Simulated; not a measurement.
# The potential step between two gates: honeycomb BP bilayer, AB

Two oppositely charged gates put a neutral stack in a displacement field D. The voltage between them is D/ε₀ times an electrical distance, shorter than the real one because the stack screens.

How it was computed: unnamed code, plane waves with PAW datasets (the program's set soft_2), PBE-D3(BJ); isolated slab, charged sheets 5 Å from the outer atoms behind model barriers, atoms held. Voltages count from the uncharged case.

```tsv
run	D/ε₀ (V/nm)	step in an electron's potential, upper less lower gate (eV)
run 1	−1.810	−1.436
run 2	0.000	0.000
run 3	0.905	0.719
run 4	1.810	1.437
run 5	2.714	2.156
run 6	3.619	?
```

Q: Estimate the withheld value from the rows shown.

A least-squares line through the 5 rows shown has slope 0.7939 and intercept 0.0006; no row lies more than 0.001 eV off it. The size of the slope, 0.794 nm, is the electrical distance; the sheets are 1.356 nm apart, and screening reaches beyond the outer atoms. At 3.619 it gives 0.7939 × 3.619 + 0.0006 = 2.874 eV, beyond the rows fitted. Rounding and scatter of the rows alone allow about ±0.001 eV there.

The run itself gives 2.874 eV: a miss of 0.000 eV, or 0.0 % of the value. Screening stays linear to within 1 % over this range.

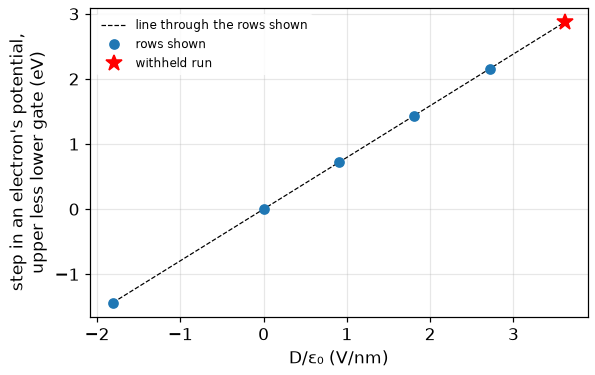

The fit and the withheld run.

Caveats: The gates are model sheets, not atoms.

Wall times in the study that this comes from, which may hold more runs than are used here (PBE-D3(BJ), BP, 4 atoms, cutoff 420 eV), all on 4 threads of Arm Neoverse V2, shared host:

| run | k-mesh | runs | wall time |
| --- | --- | --- | --- |
| cell relaxation | 12×12×1 | 1 | 11 s |
| SCF, bands and DOS | 54×54×1 | 3 | 36 to 44 s each |
| SCF and bands | 54×54×1 | 3 | 43 s each |

[Logs are printed without paths, hosts, clocks, repeated set-up lines and the standing remarks that a program may print on its own settings, such as how far it seeks lower states.]
